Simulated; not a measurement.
## Geometry relaxation of NaC64 (part 1 of 3)

NaC64 (defect cell, 65 atoms in the cell), computed with DFT, PBEsol, PAW, plane waves.

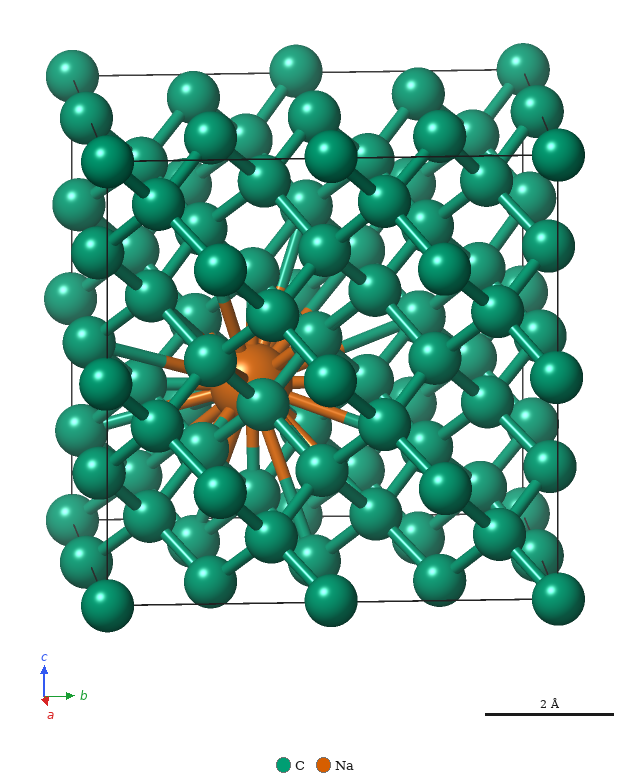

Fig. 1: The starting structure (ball-and-stick view of the cell of the calculation, seen at an oblique angle). An atom can appear more than once, as a periodic image.

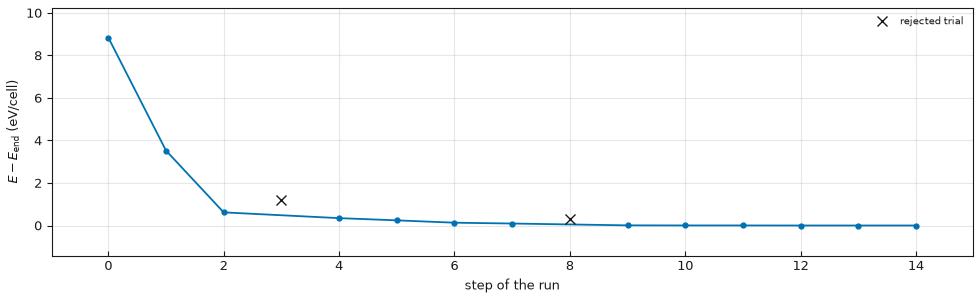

Fig. 2: Progress of the relaxation, step by step (the first geometry is step 0 here and step 1 in the log).

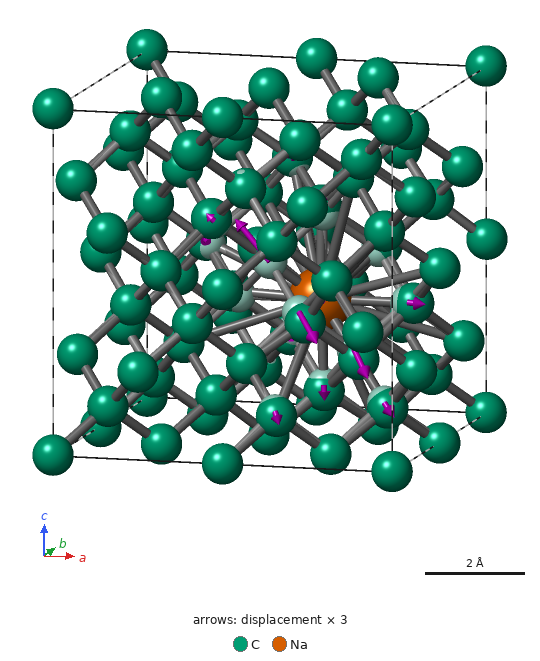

Fig. 3: Start (faint) and end (solid) with the displacements as pink arrows, magnified 3 times (ball-and-stick view of the cell of the calculation (origin shifted), seen slightly off an axis). C18 moves most: 0.38 Å. Largest moves by element: C 0.38 Å, Na 0.11 Å. The cell stays as it was. Distances before and after: C18–C41 1.535 → 2.190 Å, C53–Na65 1.484 → 1.720 Å, C18–Na65 1.490 → 1.723 Å, C35–Na65 1.565 → 1.761 Å. Bonds break: C18–C41 (1.53 → 2.19 Å). Among the angles that change: C10–C18–Na65 177.7° → 158.4°, C18–C10–Na65 1.1° → 11.9°, C41–C6–C63 111.2° → 100.8°. The energy falls by 8.841 eV per cell of the calculation in 14 geometry steps. The largest force component goes from 9.9 to 0.015 eV/Å. The line search rejected the trial steps at points 3, 8 (counted from 0) and went back. (Atoms are counted from 1 in the order of the input.)

The input and output of the run follow.

Input file
```yaml
crystal:
  lattice:
    - [7.107606, 0.000000, 0.000000]
    - [0.000000, 7.107606, 0.000000]
    - [0.000000, 0.000000, 7.107606]
  atoms:
    - { symbol: C, position: [0.997495, 0.001279, 0.998965] }
    - { symbol: C, position: [0.998960, 0.997198, 0.498535] }
    - { symbol: C, position: [0.000820, 0.496953, 0.003808] }
    - { symbol: C, position: [0.001565, 0.495166, 0.499121] }
    - { symbol: C, position: [0.500741, 0.993135, 0.001734] }
    - { symbol: C, position: [0.497926, 0.999532, 0.495719] }
    - { symbol: C, position: [0.499949, 0.498742, 0.996861] }
    - { symbol: C, position: [0.501452, 0.501806, 0.500076], spin: 0.091 }
    - { symbol: C, position: [0.129457, 0.131641, 0.122356] }
    - { symbol: C, position: [0.120949, 0.125661, 0.628194] }
    - { symbol: C, position: [0.126169, 0.625338, 0.127023] }
    - { symbol: C, position: [0.123536, 0.626293, 0.621429] }
    - { symbol: C, position: [0.623791, 0.123513, 0.126869] }
    - { symbol: C, position: [0.624692, 0.127481, 0.623398] }
    - { symbol: C, position: [0.623119, 0.625719, 0.124286] }
    - { symbol: C, position: [0.627463, 0.623155, 0.629015] }
    - { symbol: C, position: [0.250933, 0.249993, 0.996474] }
    - { symbol: C, position: [0.249234, 0.254215, 0.496094], spin: 0.091 }
    - { symbol: C, position: [0.250397, 0.748829, 0.996767] }
    - { symbol: C, position: [0.246809, 0.751065, 0.494086] }
    - { symbol: C, position: [0.754413, 0.248620, 0.002437] }
    - { symbol: C, position: [0.750810, 0.248717, 0.499897] }
    - { symbol: C, position: [0.747896, 0.757466, 0.996928] }
    - { symbol: C, position: [0.753762, 0.746336, 0.498431] }
    - { symbol: C, position: [0.375662, 0.374921, 0.124072], spin: 0.091 }
    - { symbol: C, position: [0.373995, 0.372981, 0.621344], spin: 0.091 }
    - { symbol: C, position: [0.369193, 0.877691, 0.131750] }
    - { symbol: C, position: [0.374842, 0.873859, 0.625756] }
    - { symbol: C, position: [0.878141, 0.373777, 0.125412] }
    - { symbol: C, position: [0.875952, 0.377101, 0.623876] }
    - { symbol: C, position: [0.874664, 0.880144, 0.122975] }
    - { symbol: C, position: [0.876661, 0.876051, 0.625333] }
    - { symbol: C, position: [0.249314, 0.002293, 0.249688] }
    - { symbol: C, position: [0.247193, 0.996184, 0.757952] }
    - { symbol: C, position: [0.247558, 0.498896, 0.250669], spin: 0.091 }
    - { symbol: C, position: [0.252428, 0.500051, 0.748449] }
    - { symbol: C, position: [0.748050, 0.002211, 0.249667] }
    - { symbol: C, position: [0.750140, 0.998767, 0.746482] }
    - { symbol: C, position: [0.749500, 0.496344, 0.248839] }
    - { symbol: C, position: [0.750806, 0.501931, 0.744603] }
    - { symbol: C, position: [0.372522, 0.123577, 0.376312], spin: 0.091 }
    - { symbol: C, position: [0.378568, 0.124717, 0.874797] }
    - { symbol: C, position: [0.370822, 0.626516, 0.376482], spin: 0.091 }
    - { symbol: C, position: [0.374909, 0.627730, 0.874691] }
    - { symbol: C, position: [0.873140, 0.121248, 0.377861] }
    - { symbol: C, position: [0.877862, 0.123520, 0.878331] }
    - { symbol: C, position: [0.873075, 0.625235, 0.373710] }
    - { symbol: C, position: [0.870758, 0.625349, 0.875913] }
    - { symbol: C, position: [0.997670, 0.251238, 0.250568] }
    - { symbol: C, position: [0.996572, 0.251896, 0.751232] }
    - { symbol: C, position: [0.996880, 0.750681, 0.251495] }
    - { symbol: C, position: [0.001843, 0.748506, 0.746718] }
    - { symbol: C, position: [0.499045, 0.250939, 0.253725], spin: 0.091 }
    - { symbol: C, position: [0.497256, 0.247400, 0.748573] }
    - { symbol: C, position: [0.500155, 0.747931, 0.250022] }
    - { symbol: C, position: [0.498436, 0.749753, 0.747468] }
    - { symbol: C, position: [0.122786, 0.376148, 0.372432], spin: 0.091 }
    - { symbol: C, position: [0.128464, 0.376548, 0.875213] }
    - { symbol: C, position: [0.125959, 0.874219, 0.376629] }
    - { symbol: C, position: [0.122441, 0.879572, 0.875541] }
    - { symbol: C, position: [0.622134, 0.375448, 0.374197], spin: 0.091 }
    - { symbol: C, position: [0.627657, 0.377747, 0.878703] }
    - { symbol: C, position: [0.621845, 0.873191, 0.372997] }
    - { symbol: C, position: [0.620628, 0.871415, 0.871740] }
    - { symbol: Na, position: [0.375325, 0.368654, 0.373824], spin: 0.091 }
  symmetry: { detect: false }
kpoints:
  mp_grid: { grid: [1, 1, 1], shift: [0.25, 0.25, 0.25] }
hamiltonian:
  xc: pbesol
magnetization:
  spin_polarized: true
scf:
  occupations: { method: fermi_dirac, width: 0.01 }
relax:
  f_tol: 0.03
  max_steps: 80
  escape_saddle: false
  adjacent_minimum: "off"
output:
  forces: true
  eigenvalues: true
  populations: true
```

Launched with:
```bash
dft run in.yaml --threads 4 --pin off --max-ram 58900MiB --runs-dir r --events-out ev --progress --plain --backend cuda --devices 0, --max-vram 37GiB
```

Log
```
Pseudopotentials: kind: paw
Functional definition: PBEsol
  exchange = pbesol_x
  correlation = pbesol_c
Crystal: 65 atoms, lattice volume = 359.062 Å³
Basis set: ecut = 420 eV, 7075 PW (Γ), exchange–correlation on 96×96×96 points (8 copies of the dense FFT grid, shifted against one another)
Bands: 199, of which v1, the nominal top of the filled ones, is band 133 counted from 1 (132 counted from 0)
Symmetry: 1 space group operations
k-points: 1
Non-local potential: C, projectors of the file, l = 0: 2, l = 1: 2, l = 2: 1
Non-local potential: Na, projectors of the file, l = 0: 3, l = 1: 2, l = 2: 1
PAW form: soft (Blöchl's): semilocal exchange-correlation on the pseudo side does not see the compensation charge
PAW frozen core: C, regenerated for the run's functional, and the local potential with it (the file was generated under x = pbe(κ = 0.804, μ = 0.2195149727645171), c = pbe(β = 0.06672455060314922))
PAW frozen core: Na, regenerated for the run's functional, and the local potential with it (the file was generated under x = pbe(κ = 0.804, μ = 0.2195149727645171), c = pbe(β = 0.06672455060314922))
PAW one-centre angular grid: C, 110 points (default); XC on 64 Gauss nodes
PAW one-centre angular grid: Na, 110 points (default); XC on 64 Gauss nodes
Initial density: superposition of atomic densities (chi_scale 0.1, normalization cell, long waves kept (reshape's long-wave potential 0.20 eV rms))
Starting moments: Σ|m| = 1.001 μB on 11 of 65 sites
Initial wavefunctions: pseudopotential atomic-orbital guess
Functional: x = pbesol(κ = 0.804, μ = 0.12345679012345678), c = pbesol(β = 0.046)
SCF iter   1: F=—  HF=-17257.751573 eV  |F-HF|=—  |Δ(HF+E_count)|=         —  Δρ=7.43e-2 (↑7.31e-2 ↓7.43e-2)  dr2=7.08e1  dr2_m=4.69e-2  M=0.955 μB ∫|m|=0.968 μB  β_m=0.30  ethr=3.10e-3  ⟨swp⟩=6.0  Hψ=1650  notcnv=0  defer=56
preconditioner: auto → Resta (q_TF=auto, 2.594 Å⁻¹)  ε∞=4.4  [insulator: Δε(μ)=0.075 eV  Ē_g=17.157 eV  σ=0.010 eV  W_gap=0.95  n_scr=92 (ndim 8)  ℏωp=31.4 eV  f_vac=0.000  D(μ)=4.56/eV (n_scr^D=18)  ε∞_Penn≈4.4]
spin=Collinear: Resta preconditioning applied to the charge; magnetization (m = ρ↑ − ρ↓) channel mixes plain (no charge-response kernel on spin).
SCF iter   2: F=—  HF=-17246.486005 eV  |F-HF|=—  |Δ(HF+E_count)|=    1.13e1  Δρ=5.31e-2 (↑5.21e-2 ↓5.31e-2)  dr2=3.41e1  dr2_m=2.28e-2  M=0.980 μB ∫|m|=0.992 μB  β_m=0.30  ethr=3.10e-3  ⟨swp⟩=2.0  Hψ=740  notcnv=0  defer=116
SCF iter   3: F=—  HF=-17235.562870 eV  |F-HF|=—  |Δ(HF+E_count)|=    1.09e1  Δρ=1.23e-2 (↑1.23e-2 ↓1.11e-2)  dr2=1.90e0  dr2_m=1.77e-2  M=0.924 μB ∫|m|=0.933 μB  β_m=0.30  ethr=3.10e-3  ⟨swp⟩=3.0  Hψ=581  notcnv=0  defer=116
SCF iter   4: F=—  HF=-17235.171354 eV  |F-HF|=—  |Δ(HF+E_count)|=   3.92e-1  Δρ=3.81e-3 (↑3.65e-3 ↓3.81e-3)  dr2=9.72e-2  dr2_m=7.75e-3  M=0.974 μB ∫|m|=0.989 μB  β_m=0.30  ethr=7.17e-4  ⟨swp⟩=2.0  Hψ=740  notcnv=0  defer=116
SCF iter   5: F=—  HF=-17235.190042 eV  |F-HF|=—  |Δ(HF+E_count)|=   1.87e-2  Δρ=2.57e-3 (↑2.54e-3 ↓2.57e-3)  dr2=3.03e-2  dr2_m=4.21e-3  M=0.986 μB ∫|m|=1.005 μB  β_m=0.30  ethr=3.67e-5  ⟨swp⟩=3.0  Hψ=485  notcnv=0  defer=116
SCF iter   6: F=—  HF=-17235.218154 eV  |F-HF|=—  |Δ(HF+E_count)|=   2.81e-2  Δρ=1.08e-3 (↑1.08e-3 ↓1.07e-3)  dr2=3.03e-3  dr2_m=2.29e-3  M=0.991 μB ∫|m|=1.013 μB  β_m=0.30  ethr=1.14e-5  ⟨swp⟩=2.0  Hψ=564  notcnv=0  defer=116
Mixer restart at iter 6: flushing history
spin-set hold released at iteration 6 (site moments contracting): the magnetisation degrees of freedom join the quasi-Newton model from the next iteration; the mixer history was flushed
SCF iter   7: F=—  HF=-17235.221757 eV  |F-HF|=—  |Δ(HF+E_count)|=   3.60e-3  Δρ=8.00e-4 (↑8.00e-4 ↓7.82e-4)  dr2=1.34e-3  dr2_m=1.27e-3  M=0.994 μB ∫|m|=1.019 μB  β_m=0.65  ethr=1.14e-6  ⟨swp⟩=1.5  Hψ=283  notcnv=0  defer=116
SCF iter   8: F=—  HF=-17235.224439 eV  |F-HF|=—  |Δ(HF+E_count)|=   2.68e-3  Δρ=1.55e-4 (↑1.55e-4 ↓1.08e-4)  dr2=1.22e-4  dr2_m=3.22e-5  M=0.997 μB ∫|m|=1.035 μB  β_m=0.68  ethr=5.04e-7  ⟨swp⟩=2.0  Hψ=557  notcnv=0  defer=116
SCF iter   9: F=—  HF=-17235.224509 eV  |F-HF|=—  |Δ(HF+E_count)|=   6.97e-5  Δρ=4.39e-5 (↑4.39e-5 ↓3.03e-5)  dr2=7.94e-6  dr2_m=2.53e-6  M=0.998 μB ∫|m|=1.038 μB  β_m=0.84  ethr=8.49e-9  ⟨swp⟩=12.0  Hψ=2586  notcnv=0
SCF iter  10: F=—  HF=-17235.224513 eV  |F-HF|=—  |Δ(HF+E_count)|=   4.32e-6  Δρ=1.42e-5 (↑1.42e-5 ↓6.34e-6)  dr2=1.42e-6  dr2_m=1.55e-7  M=0.998 μB ∫|m|=1.039 μB  β_m=0.84  ethr=3.00e-9  ⟨swp⟩=4.0  Hψ=1160  notcnv=0
SCF iter  11: F=-17235.224513 eV  HF=-17235.224513 eV  |F-HF|=1.75e-9  |Δ(HF+E_count)|=   5.98e-9  Δρ=2.29e-6 (↑1.98e-6 ↓2.29e-6)  dr2=4.27e-8  dr2_m=4.72e-9  M=0.998 μB ∫|m|=1.039 μB  ethr=5.35e-10  ⟨swp⟩=2.0  Hψ=671  notcnv=0
SCF 1 converged in 11 iterations: F = -17235.224513 eV  dr2 = 4.27e-8
  greatest PAW one-centre occupation: 1.277 electrons in one spin orbital (limit 2), on the Na atom at site 64 (counted from 0), in its partial waves of l = 1
relax step   1: F+E_penalty+E_count = -17235.22451290 eV  Δ(F+E_penalty+E_count) = +0.000e0 eV  max|allowed force component| = 9.888e0 eV/Å  Δτ_max = 0.0000 Å  (11 SCF iters, dr2 threshold 2.25e-5 eV, accepted)
Initial density: handed on by an earlier stage of this run
Starting moments: Σ|m| = 1.001 μB on 11 of 65 sites; this step starts from the density that it was given
Initial wavefunctions: those handed on with the density
iter 1 solved again at ethr=2.09e-4 eV; its pass at ethr=3.10e-3 eV (dr2=5.55e-1 eV) is discarded
SCF iter   1: F=—  HF=-17240.683534 eV  |F-HF|=—  |Δ(HF+E_count)|=         —  Δρ=7.53e-3 (↑7.43e-3 ↓7.53e-3)  dr2=5.51e-1  dr2_m=3.22e-3  M=0.998 μB ∫|m|=1.046 μB  β_m=0.30  ethr=2.09e-4  ⟨swp⟩=2.0  Hψ=1290  notcnv=0  defer=116
preconditioner: auto → Resta (q_TF=auto, 2.594 Å⁻¹)  ε∞=4.3  [insulator: Δε(μ)=0.092 eV  Ē_g=17.457 eV  σ=0.010 eV  W_gap=0.98  n_scr=92 (ndim 8)  ℏωp=31.8 eV  f_vac=0.000  D(μ)=2.05/eV (n_scr^D=6)  ε∞_Penn≈4.3]
spin=Collinear: Resta preconditioning applied to the charge; magnetization (m = ρ↑ − ρ↓) channel mixes plain (no charge-response kernel on spin).
SCF iter   2: F=—  HF=-17240.598189 eV  |F-HF|=—  |Δ(HF+E_count)|=   8.53e-2  Δρ=5.04e-3 (↑4.97e-3 ↓5.04e-3)  dr2=2.02e-1  dr2_m=1.80e-3  M=0.998 μB ∫|m|=1.049 μB  β_m=0.55  ethr=2.08e-4  ⟨swp⟩=2.0  Hψ=298  notcnv=0  defer=116
SCF iter   3: F=—  HF=-17240.540642 eV  |F-HF|=—  |Δ(HF+E_count)|=   5.75e-2  Δρ=1.10e-3 (↑1.09e-3 ↓1.10e-3)  dr2=9.03e-3  dr2_m=1.37e-4  M=0.999 μB ∫|m|=1.056 μB  β_m=0.60  ethr=7.64e-5  ⟨swp⟩=2.5  Hψ=500  notcnv=0  defer=116
SCF iter   4: F=—  HF=-17240.540689 eV  |F-HF|=—  |Δ(HF+E_count)|=   4.66e-5  Δρ=1.82e-4 (↑1.82e-4 ↓1.69e-4)  dr2=3.58e-4  dr2_m=9.40e-6  M=0.999 μB ∫|m|=1.059 μB  β_m=0.77  ethr=3.41e-6  ⟨swp⟩=2.5  Hψ=680  notcnv=0  defer=116
iter 5 did not close the SCF: its close was put off for a magnetic moment that had not settled (scf_convergence_deferred on its scf_iter line)
SCF iter   5: F=-17240.540665 eV  HF=-17240.540674 eV  |F-HF|=9.03e-6  |Δ(HF+E_count)|=   1.41e-5  Δρ=3.13e-5 (↑3.13e-5 ↓2.76e-5)  dr2=1.68e-5  dr2_m=3.43e-7  M=0.999 μB ∫|m|=1.059 μB  β_m=0.78  ethr=3.77e-8  ⟨swp⟩=11.0  Hψ=2053  notcnv=0
relax step   2: F+E_penalty+E_count = -17240.54067381 eV  Δ(F+E_penalty+E_count) = -5.316e0 eV  max|allowed force component| = 5.951e0 eV/Å  Δτ_max = 0.0820 Å  (6 SCF iters, dr2 threshold 1.00e-4 eV, accepted)
preconditioner: auto → Resta (q_TF=auto, 2.594 Å⁻¹)  ε∞=4.4  [insulator: Δε(μ)=0.143 eV  Ē_g=17.353 eV  σ=0.010 eV  W_gap=1.00  n_scr=92 (ndim 8)  ℏωp=31.8 eV  f_vac=0.000  D(μ)=0.16/eV (n_scr^D=0)  ε∞_Penn≈4.4]
spin=Collinear: Resta preconditioning applied to the charge; magnetization (m = ρ↑ − ρ↓) channel mixes plain (no charge-response kernel on spin).
```

The PBEsol relaxation behind this (65 atoms in its input) needed 47 s (wall time) on one NVIDIA H100 GPU, with 4 threads of AMD EPYC 7R13. The host was shared, so the time is rough. The program was a development build.
